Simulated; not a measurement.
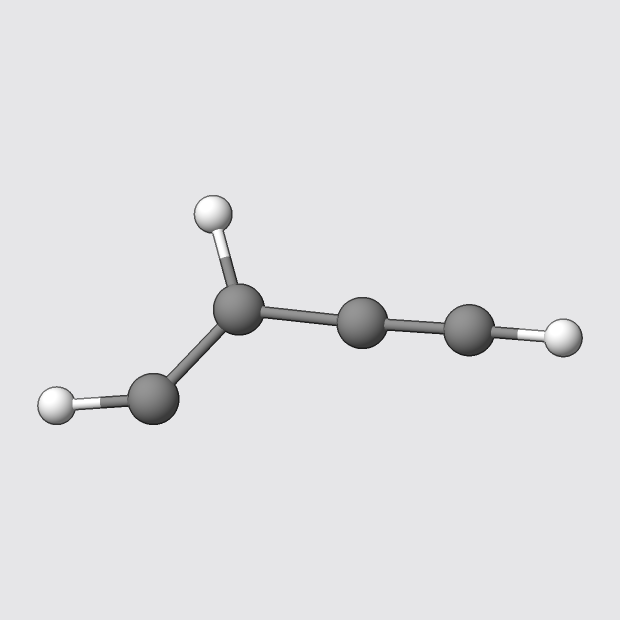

Source: calculation with the program.

Colours: carbon grey, hydrogen white.

Charge 0, doublet.

**Count the atoms of each element.**

C₄H₃, 7 atoms: 4 carbon and 3 hydrogen.

**Count the bonded pairs by element.**

3 C–C, 3 C–H. Sticks follow a distance rule.

**What is the point group of this geometry?**

Cs.

**How many atoms are distinct by symmetry?**

7: 1 C, 1 C, 1 C, 1 C, 1 H, 1 H, 1 H.

A run of the calculation behind this (7 atoms in its input) needed 47 s (wall time) on 2 threads of Intel Xeon Platinum 8259CL. The host was shared with other jobs. The program was a development build.
